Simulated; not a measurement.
Geometry relaxation of BSiH3Cl2F

- system: BSiH3Cl2F, multiplicity 2
- method: UKS PBE/6-31G*

The input holds or restrains some coordinates. It belongs to a series of runs on one base structure; here: pulled along the bonds that form and break, towards end B.

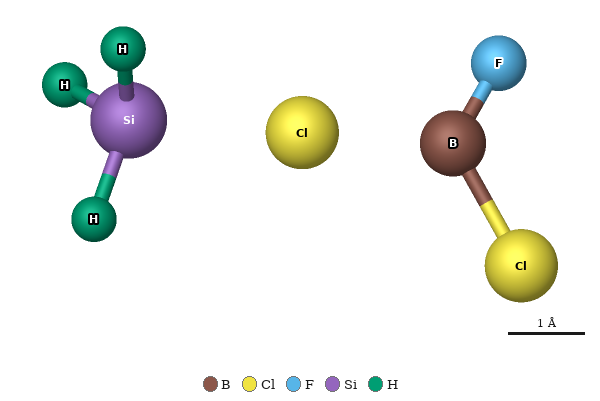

Fig. 1: The starting structure (ball-and-stick view, seen at a tilt). Bond lengths as drawn: B–Cl 1.86 Å, B–F 1.32 Å and H–Si 1.46 Å.

## The input
```yaml
crystal:
  periodic: [false, false, false]
  atoms:
    - { symbol: B, position_ang: [0.0, 0.0, 0.0] }
    - { symbol: Cl, position_ang: [0.0, 0.0, 2.11] }
    - { symbol: Cl, position_ang: [1.6108, 0.0, -0.93] }
    - { symbol: F, position_ang: [-1.1431, 0.0, -0.66] }
    - { symbol: Si, position_ang: [0.0, 0.0, 4.54] }
    - { symbol: H, position_ang: [-0.7436, -1.1581, 5.0274] }
    - { symbol: H, position_ang: [1.3747, -0.0649, 5.0274] }
    - { symbol: H, position_ang: [-0.6311, 1.223, 5.0274] }
magnetization:
  spin_polarized: true
  initial_magnetization: 1
basis:
  gaussian: { orbitals: "6-31G*" }
hamiltonian:
  xc: pbe
relax:
  f_tol: 0.15
  max_steps: 25
  restrain:
    - { distance: [1, 4], at: 2.13, k: 30.0 }
    - { distance: [0, 1], at: 3.06, k: 30.0 }
output:
  orbitals: {}
```

Launched with:
```bash
dft run input.yaml --threads 4 --pin off --max-ram 5120MiB --backend cpu --events-out ev --progress --plain --runs-dir out
```

## What the program printed
```
The last accepted step is kept in [file] (removed where the run ends without a failure and the disk answers)
Engine: dft, aarch64-unknown-linux-gnu
Functional definition: PBE
  parameter kappa = 0.804
  parameter beta = 0.06672455060314922
  exchange = pbe_x(kappa = kappa, mu = beta*pi^2/3)
  correlation = pbe_c(beta = beta)
1061 factors; their error is unknown
mean field evaluation 1: about -36344.4898 eV, gradient 1.9e1 eV
mean field evaluation 2: about -36340.3103 eV, gradient 3.9e1 eV
mean field evaluation 4: about -36346.1641 eV, gradient 1.3e0 eV
mean field evaluation 8: about -36346.1738 eV, gradient 1.1e-1 eV
mean field evaluation 16: about -36346.1055 eV, gradient 1.6e-4 eV
mean field -36346.10551878 eV, -1335.6947415399 hartree, gradient 7.4e-5 eV, S^2 0.755427; 0 other end points of the search recorded, 0 dependent functions left out
the calculation of the forces begins
reference -36346.10555703 eV, -1335.6947429458 hartree; 33, 32 occupied and 60, 61 virtual orbitals, 1061 factors
relax step   1: F+E_penalty+E_count = -36346.10551878 eV  Δ(F+E_penalty+E_count) = +0.000e0 eV  max|allowed force component| = 1.486e0 eV/Å  E_restraint = 14.88750000 eV  max|allowed force component, restraints' pulls added| = 3.642e1 eV/Å  Δτ_max = 0.0000 Å  (30 SCF iters, accepted)
  distance Cl 1 - Si 4 = 2.4300 Å
  distance B 0 - Cl 1 = 2.1100 Å
these checks for a lower state are left out or cut short: starts, cluster_reference, orbital_swaps, neighbouring_geometries, increment
1061 factors; their error is unknown
mean field -36346.14823880 eV, -1335.6963114719 hartree, gradient 1.6e-5 eV, S^2 0.754492; 0 other end points of the search recorded, 0 dependent functions left out
the calculation of the forces begins
reference -36346.14827676 eV, -1335.6963128668 hartree; 33, 32 occupied and 60, 61 virtual orbitals, 1061 factors
relax step   2: F+E_penalty+E_count = -36346.14823880 eV  Δ(F+E_penalty+E_count) = -4.272e-2 eV  max|allowed force component| = 1.293e0 eV/Å  E_restraint = 5.67481092 eV  max|allowed force component, restraints' pulls added| = 2.179e1 eV/Å  Δτ_max = 0.1949 Å  (35 SCF iters, accepted)
  distance Cl 1 - Si 4 = 2.2219 Å
  distance B 0 - Cl 1 = 2.4518 Å
these checks for a lower state are left out or cut short: starts, cluster_reference, orbital_swaps, neighbouring_geometries, increment
1061 factors; their error is unknown
mean field evaluation 32: about -36346.1016 eV, gradient 6.6e-4 eV
mean field -36346.10162541 eV, -1335.6945984612 hartree, gradient 1.9e-5 eV, S^2 0.752586; 0 other end points of the search recorded, 0 dependent functions left out
the calculation of the forces begins
reference -36346.10166268 eV, -1335.6945998308 hartree; 33, 32 occupied and 60, 61 virtual orbitals, 1061 factors
relax step   3: F+E_penalty+E_count = -36346.10162541 eV  Δ(F+E_penalty+E_count) = +4.661e-2 eV  max|allowed force component| = 2.249e0 eV/Å  E_restraint = 1.04397921 eV  max|allowed force component, restraints' pulls added| = 5.309e0 eV/Å  Δτ_max = 0.1948 Å  (35 SCF iters, accepted)
  distance Cl 1 - Si 4 = 2.0518 Å
  distance B 0 - Cl 1 = 2.8081 Å
these checks for a lower state are left out or cut short: starts, cluster_reference, orbital_swaps, neighbouring_geometries, increment
1061 factors; their error is unknown
mean field -36346.27998481 eV, -1335.7011530483 hartree, gradient 1.2e-5 eV, S^2 0.752511; 0 other end points of the search recorded, 0 dependent functions left out
the calculation of the forces begins
reference -36346.28002277 eV, -1335.7011544434 hartree; 33, 32 occupied and 60, 61 virtual orbitals, 1061 factors
relax step   4: F+E_penalty+E_count = -36346.27998481 eV  Δ(F+E_penalty+E_count) = -1.784e-1 eV  max|allowed force component| = 1.471e0 eV/Å  E_restraint = 0.02146396 eV  max|allowed force component, restraints' pulls added| = 8.624e-1 eV/Å  Δτ_max = 0.1950 Å  (31 SCF iters, accepted)
  distance Cl 1 - Si 4 = 2.1097 Å
  distance B 0 - Cl 1 = 3.0281 Å
these checks for a lower state are left out or cut short: starts, cluster_reference, orbital_swaps, neighbouring_geometries, increment
1061 factors; their error is unknown
mean field -36346.43870964 eV, -1335.7069860782 hartree, gradient 1.8e-5 eV, S^2 0.752531; 0 other end points of the search recorded, 0 dependent functions left out
the calculation of the forces begins
reference -36346.43874809 eV, -1335.7069874913 hartree; 33, 32 occupied and 60, 61 virtual orbitals, 1061 factors
relax step   5: F+E_penalty+E_count = -36346.43870964 eV  Δ(F+E_penalty+E_count) = -1.587e-1 eV  max|allowed force component| = 4.758e-1 eV/Å  E_restraint = 0.00473392 eV  max|allowed force component, restraints' pulls added| = 3.111e-1 eV/Å  Δτ_max = 0.2000 Å  (36 SCF iters, accepted)
  distance Cl 1 - Si 4 = 2.1139 Å
  distance B 0 - Cl 1 = 3.0525 Å
these checks for a lower state are left out or cut short: starts, cluster_reference, orbital_swaps, neighbouring_geometries, increment
1061 factors; their error is unknown
mean field -36346.44442178 eV, -1335.7071959954 hartree, gradient 1.6e-5 eV, S^2 0.752427; 0 other end points of the search recorded, 0 dependent functions left out
the calculation of the forces begins
reference -36346.44446034 eV, -1335.7071974127 hartree; 33, 32 occupied and 60, 61 virtual orbitals, 1061 factors
relax step   6: F+E_penalty+E_count = -36346.44442178 eV  Δ(F+E_penalty+E_count) = -5.712e-3 eV  max|allowed force component| = 4.924e-1 eV/Å  E_restraint = 0.00295351 eV  max|allowed force component, restraints' pulls added| = 1.962e-1 eV/Å  Δτ_max = 0.1109 Å  (35 SCF iters, accepted)
  distance Cl 1 - Si 4 = 2.1160 Å
  distance B 0 - Cl 1 = 3.0590 Å
these checks for a lower state are left out or cut short: starts, cluster_reference, orbital_swaps, neighbouring_geometries, increment
1061 factors; their error is unknown
mean field evaluation 64: about -36346.4535 eV, gradient 1.7e-5 eV
mean field -36346.45350680 eV, -1335.7075298638 hartree, gradient 1.7e-5 eV, S^2 0.752401; 0 other end points of the search recorded, 0 dependent functions left out
the calculation of the forces begins
reference -36346.45354542 eV, -1335.7075312832 hartree; 33, 32 occupied and 60, 61 virtual orbitals, 1061 factors
relax step   7: F+E_penalty+E_count = -36346.45350680 eV  Δ(F+E_penalty+E_count) = -9.085e-3 eV  max|allowed force component| = 4.827e-1 eV/Å  E_restraint = 0.00270038 eV  max|allowed force component, restraints' pulls added| = 4.632e-2 eV/Å  Δτ_max = 0.1141 Å  (36 SCF iters, accepted)
  distance Cl 1 - Si 4 = 2.1170 Å
  distance B 0 - Cl 1 = 3.0632 Å
```

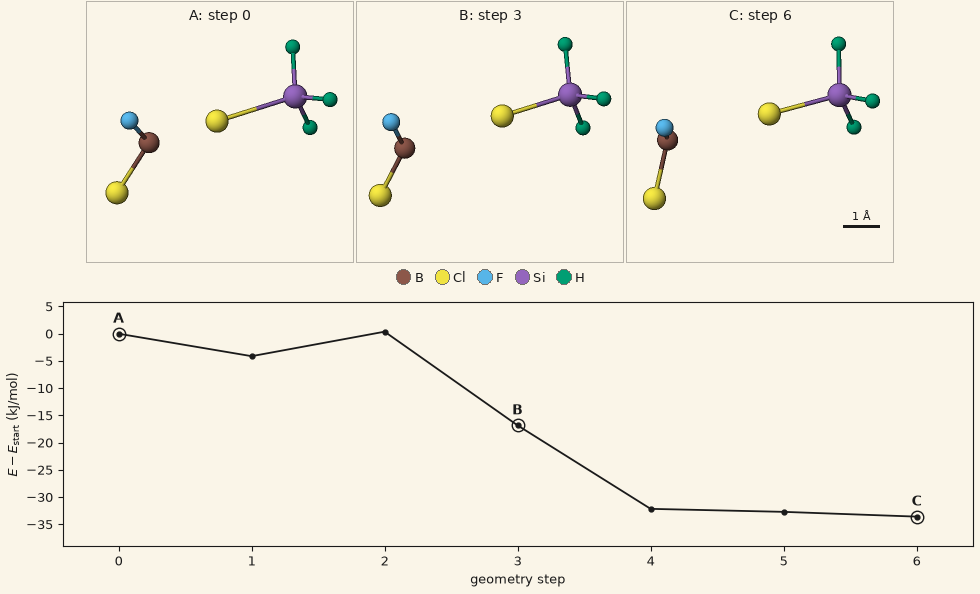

Fig. 2: Frames of the restrained relaxation (ball-and-stick view, seen at an oblique angle) above the curves, on which the letters mark them (the first geometry is step 0 here and step 1 in the log).

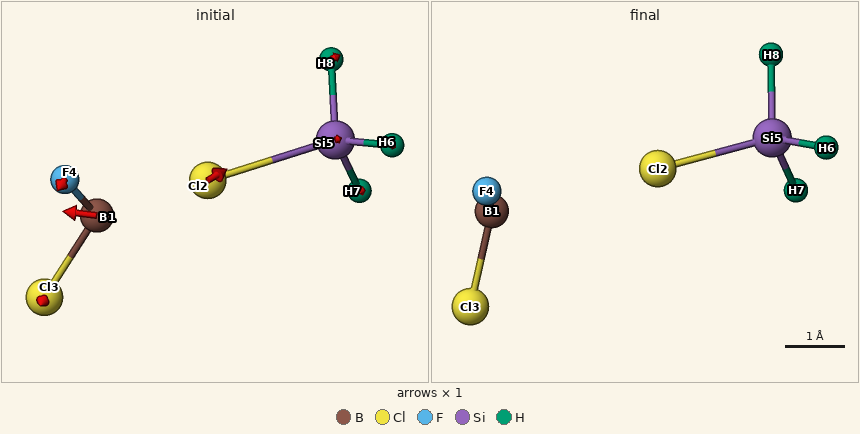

Fig. 3: Before (left) and after (right) the restrained relaxation, at one scale (ball-and-stick view, seen at an oblique angle). The red arrows give the displacements, at true length. The largest move after the best rigid fit is that of B1, 0.61 Å. By element the largest moves are B 0.61 Å, Cl 0.47 Å, F 0.30 Å, H 0.19 Å, Si 0.13 Å. Among the contacts that change: Cl2–Si5 2.430 → 2.117 Å, B1–Cl3 1.860 → 1.764 Å, Si5–H8 1.460 → 1.495 Å, Si5–H6 1.460 → 1.495 Å. Over 6 geometry steps the energy falls by 33.6 kJ/mol. The largest force component goes from 1.5 to 0.48 eV/Å. (Atoms are counted from 1 in the order of the input.)

```
1061 factors; their error is unknown
mean field -36346.45350680 eV, -1335.7075298638 hartree, gradient 1.7e-5 eV, S^2 0.752401; 1 other end points of the search recorded, 0 dependent functions left out
the calculation of the forces begins
reference -36346.45354542 eV, -1335.7075312832 hartree; 33, 32 occupied and 60, 61 virtual orbitals, 1061 factors
Total energy: -36346.45354542 eV, -1335.7075312832 hartree
Atom 0 at     0.015645     0.349932    -0.498942 Å, force    -0.029022    -0.039439    -0.105390 eV/Å
Atom 1 at     0.017829     0.133125     2.556614 Å, force    -0.004317    -0.005788     0.482713 eV/Å
Atom 2 at     1.570778    -0.213057    -1.111150 Å, force    -0.004021     0.007466     0.009344 eV/Å
Atom 3 at    -1.122631    -0.178540    -0.899995 Å, force     0.034398     0.024219     0.028310 eV/Å
Atom 4 at    -0.000278    -0.002656     4.669156 Å, force     0.001275     0.025194    -0.378398 eV/Å
Atom 5 at    -0.746727    -1.234908     5.067688 Å, force    -0.001512    -0.004105    -0.016627 eV/Å
Atom 6 at     1.412892    -0.069385     5.151612 Å, force    -0.000470    -0.000796    -0.011473 eV/Å
Atom 7 at    -0.679809     1.215490     5.207218 Å, force     0.003669    -0.006752    -0.008480 eV/Å
Dipole moment:    -0.074902    -0.009581     0.427000 e Å
```

## Trajectory as extended XYZ (Å, eV, eV/Å), 7 frames, from step=1 to step=7
```
8
Properties=species:S:1:pos:R:3:forces:R:3 step=1 energy=-36346.10552
B     0.0000    0.0000    0.0000    1.0809   0.0000  -0.3928
Cl    0.0000    0.0000    2.1100    0.0152   0.0005  -1.0793
Cl    1.6108    0.0000   -0.9300   -1.4860   0.0000   0.9020
F    -1.1431    0.0000   -0.6600    0.4116   0.0000   0.3512
Si    0.0000    0.0000    4.5400   -0.0151  -0.0019  -0.2008
H    -0.7436   -1.1581    5.0274   -0.4007  -0.6206   0.1431
H     1.3747   -0.0649    5.0274    0.7349  -0.0346   0.1345
H    -0.6311    1.2230    5.0274   -0.3408   0.6566   0.1420
8
Properties=species:S:1:pos:R:3:forces:R:3 step=2 energy=-36346.14824
B     0.0128    0.0000   -0.1469    1.2933   0.0000   0.5697
Cl    0.0013    0.0000    2.3049    0.0173   0.0003   0.7861
Cl    1.6169    0.0000   -0.9425   -0.7083   0.0000  -0.0551
F    -1.1627    0.0000   -0.6833   -0.5883   0.0000  -0.8084
Si   -0.0002    0.0000    4.5268   -0.0065  -0.0008  -0.6567
H    -0.7473   -1.1637    5.0278   -0.2731  -0.4226   0.0570
H     1.3812   -0.0652    5.0277    0.4978  -0.0236   0.0512
H    -0.6342    1.2289    5.0278   -0.2322   0.4466   0.0562
8
Properties=species:S:1:pos:R:3:forces:R:3 step=3 energy=-36346.10163
B     0.0314    0.0000   -0.3082    0.7126   0.0000   2.2490
Cl   -0.0027    0.0000    2.4996    0.0146   0.0001  -0.6030
Cl    1.6226    0.0000   -0.9695    0.3995   0.0000  -1.0637
F    -1.1834    0.0000   -0.7219   -1.1155   0.0000  -1.5615
Si   -0.0002    0.0000    4.5514   -0.0083  -0.0002   0.4410
H    -0.7529   -1.1726    5.0304   -0.2205  -0.3431   0.1825
H     1.3919   -0.0657    5.0301    0.4048  -0.0192   0.1739
H    -0.6390    1.2383    5.0303   -0.1872   0.3624   0.1817
8
Properties=species:S:1:pos:R:3:forces:R:3 step=4 energy=-36346.27999
B     0.0390    0.0000   -0.4449   -0.3237   0.0000   1.4712
Cl   -0.0135    0.0000    2.5827    0.0172   0.0000   0.2691
Cl    1.6323    0.0000   -1.1373    0.0652   0.0000  -0.7633
F    -1.1862    0.0000   -0.9169    0.2555   0.0000  -0.8624
Si   -0.0023    0.0000    4.6924   -0.0051   0.0001  -0.6827
H    -0.7692   -1.1979    5.1238   -0.0596  -0.0902   0.1950
H     1.4204   -0.0671    5.1189    0.1014  -0.0049   0.1789
H    -0.6528    1.2649    5.1235   -0.0507   0.0951   0.1941
8
Properties=species:S:1:pos:R:3:forces:R:3 step=5 energy=-36346.43871
B     0.0399    0.1997   -0.4566   -0.2122   0.0276  -0.0879
Cl    0.0008   -0.0189    2.5879   -0.0001   0.0443   0.4758
Cl    1.5835   -0.1140   -1.2475   -0.0956  -0.0311  -0.0440
F    -1.1329   -0.0553   -1.0111    0.3071   0.0004   0.0223
Si   -0.0056   -0.0046    4.7017    0.0154  -0.0444  -0.1789
H    -0.7511   -1.2113    5.1936    0.0449   0.0779  -0.0503
H     1.4135   -0.0428    5.1919   -0.1009   0.0043  -0.0633
H    -0.6805    1.2472    5.1824    0.0413  -0.0789  -0.0738
8
Properties=species:S:1:pos:R:3:forces:R:3 step=6 energy=-36346.44442
B     0.0154    0.2874   -0.4795    0.0172   0.1936   0.1432
Cl    0.0095    0.0199    2.5677   -0.0035   0.0239   0.4924
Cl    1.5780   -0.1575   -1.1457    0.0654  -0.0824  -0.1014
F    -1.1304   -0.1095   -0.9824   -0.0814  -0.1153  -0.1310
Si    0.0001   -0.0071    4.6836    0.0097  -0.0113  -0.2760
H    -0.7457   -1.2179    5.1541    0.0191   0.0321  -0.0400
H     1.4163   -0.0524    5.1708   -0.0501   0.0023  -0.0424
H    -0.6755    1.2371    5.1737    0.0236  -0.0429  -0.0448
8
Properties=species:S:1:pos:R:3:forces:R:3 step=7 energy=-36346.45351
B     0.0156    0.3499   -0.4989   -0.0290  -0.0394  -0.1054
Cl    0.0178    0.1331    2.5566   -0.0043  -0.0058   0.4827
Cl    1.5708   -0.2131   -1.1112   -0.0040   0.0075   0.0093
F    -1.1226   -0.1785   -0.9000    0.0344   0.0242   0.0283
Si   -0.0003   -0.0027    4.6692    0.0013   0.0252  -0.3784
H    -0.7467   -1.2349    5.0677   -0.0015  -0.0041  -0.0166
H     1.4129   -0.0694    5.1516   -0.0005  -0.0008  -0.0115
H    -0.6798    1.2155    5.2072    0.0037  -0.0068  -0.0085
```

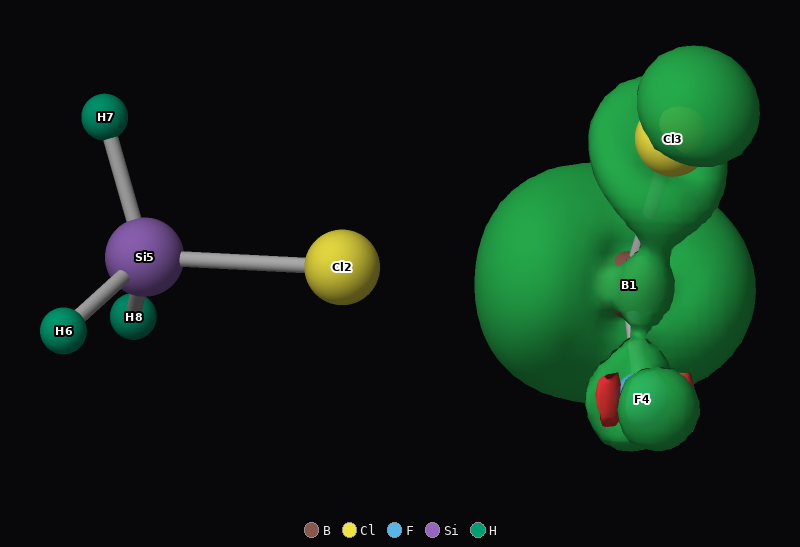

Fig. 4: Isosurfaces of the spin density at +0.015 (green) and −0.015 e/Å³ (red), seen at a tilt. The unpaired spin (1 electron) lies mostly on B1 (about 0.7), Cl3 (about 0.1) and F4 (about 0.1), in electrons by Hirshfeld's partition.

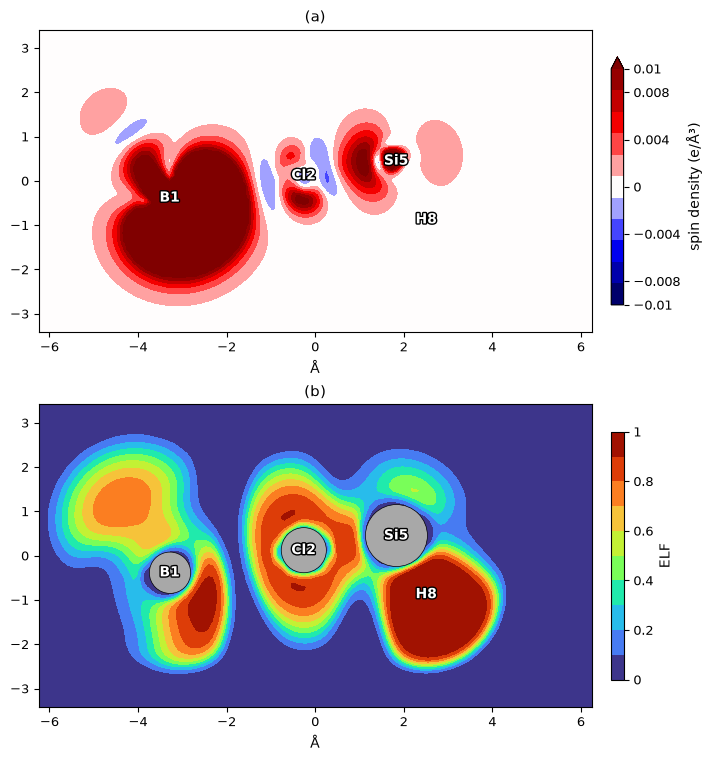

Fig. 5: (a) spin density (α minus β); (b) ELF on the plane of atoms Cl2, Si5 and H8. Grey discs, where drawn, cover atomic cores. Atoms in the plane: B, Cl, Si and H. B1···Cl2 (3.06 Å): the ELF is only about 0.05 between them; a non-bonded, intermolecular contact. Si–Cl (2.12 Å): the ELF peaks at about 0.90 between the atoms, which marks a shared but strongly polarised pair. Si–H (1.50 Å): the ELF climbs to about 1 towards the hydrogen, as it does in any bond to H. The unpaired spin (1 electron) lies mostly on B1 (about 0.7), Cl3 (about 0.1) and F4 (about 0.1), in electrons by Hirshfeld's partition.

## Results in brief

- outcome: converged under the restraints of the input
- total energy: −36346.4535 eV
- mean-field energy: −36346.4535 eV
- ⟨S²⟩: 0.752
- largest force (length of the vector) at the end, held atoms and coordinates included: 0.483 eV/Å
- hardware: 4 threads of Arm Neoverse V1, 24 GiB of memory available, shared host
- wall time: 13 s (CPU time 48 s)
- peak memory: 0.18 GiB
